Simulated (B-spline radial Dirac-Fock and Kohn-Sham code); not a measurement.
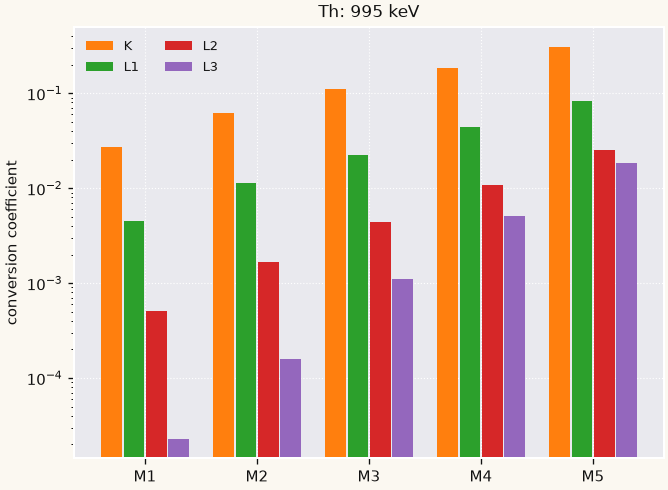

Internal conversion coefficients by shell for magnetic multipoles at a transition energy of 995 keV (K and L shells). It refers to thorium (Z = 90). The calculation used a Dirac–Hartree–Slater potential of the neutral atom, no hole, surface-current nucleus (a B-spline radial code).

### What are the L1 : L2 : L3 ratios for M5?

4.53 : 1.39 : 1.
